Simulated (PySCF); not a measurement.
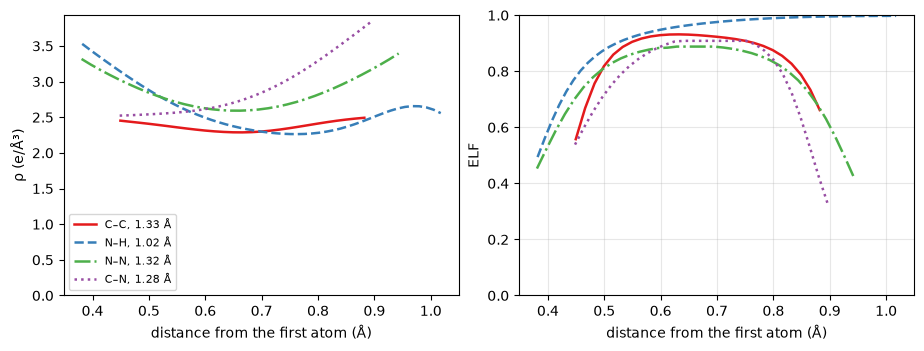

Figure 1: C6H12N2. Electron density and ELF along straight lines between neighbouring atoms. The curves leave out the atomic cores.

Geometry: GFN2-xTB.

Level of theory: PBE0/pcSseg-1, SCF density, gas phase, non-relativistic (PySCF).

```xyz
20

C     3.9849   -0.4435    0.0893
C     2.6561   -0.3660    0.1233
C     1.8905    0.4096   -0.8243
N     0.6227    0.5626   -0.9141
N    -0.2524   -0.0574   -0.1384
C    -1.6165    0.4379   -0.1344
C    -2.1188    0.5264   -1.5724
C    -2.4728   -0.5068    0.7009
H     4.5445   -1.0208    0.8052
H     4.5547    0.0724   -0.6659
H     2.1147   -0.9051    0.8919
H     2.4517    0.9519   -1.5744
H     0.0547   -0.5147    0.7172
H    -1.6492    1.4463    0.3130
H    -1.4416    1.1445   -2.1540
H    -2.1508   -0.4654   -2.0162
H    -3.1140    0.9611   -1.5983
H    -3.5035   -0.1631    0.7131
H    -2.1152   -0.5507    1.7282
H    -2.4448   -1.5087    0.2782
```

**What kind of bonding do the profiles show?**

C–C (1.33 Å): the density is about 2.3 e/Å³ at the midpoint; the ELF peaks at about 0.95 between the atoms; a short, multiple covalent bond.
N–H (1.02 Å): ρ at the midpoint is about 2.8 e/Å³; the ELF climbs to about 1 towards the hydrogen, as it does in any bond to H; a covalent bond by its length.
N–N (1.32 Å): ρ at the midpoint is about 2.6 e/Å³; the ELF peaks at about 0.90 between the atoms (a covalent bond).
C–N (1.28 Å): ρ is about 2.7 e/Å³ halfway; the ELF peaks at about 0.90 between the atoms: localised, covalent bonding.

The PBE0/pcSseg-1 NMR shielding run behind this (20 atoms in its input) took 31 s (wall time) on one thread of Arm Neoverse V2, with a peak memory of 0.82 GiB. The host was shared, so the time is rough.
